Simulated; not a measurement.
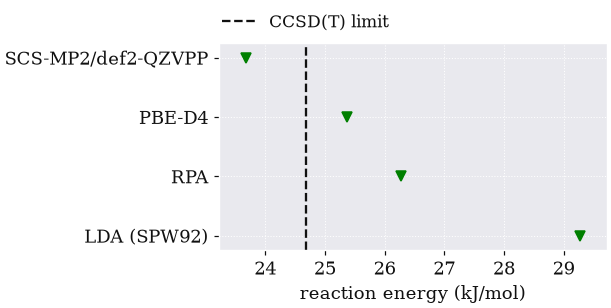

Electronic reaction energy of CH₅BOSe (CB(O)[SeH]) + CH₆OSi₂ ([SiH3][SiH]1CO1) → C₂H₇BO₂Si (CB(O)[SiH]1CO1) + SiH₄Se ([SiH3][SeH]) (SMILES in brackets) at several levels (functionals in def2-TZVPP unless a basis is named), isolated molecules at PBE0-D4 triple-zeta geometries, minima by their frequencies, no zero-point or thermal terms. The line is frozen-core CCSD(T) at the basis limit (MP2 extrapolated from triple and quadruple zeta, plus CCSD(T) less MP2 in a smaller set). RPA holds a correlation term that converges slowly with the basis, so part of the distance to the limit is basis error. The distance of SCS-MP2/def2-QZVPP to the limit includes basis error.

### What range do the values span, the line included?

From 23.7 kJ/mol (SCS-MP2/def2-QZVPP) to 29.3 kJ/mol (LDA (SPW92)).

### Which level comes closest to the line (CCSD(T) limit), and which misses most?

Closest PBE-D4 (25.4 kJ/mol), against 24.7 kJ/mol; farthest LDA (SPW92) (29.3 kJ/mol).

Known limits of this run: no scalar relativity up to krypton; outer-core shells are correlated without core-valence functions, which makes the correlated values less sure; one conformer of each flexible molecule.
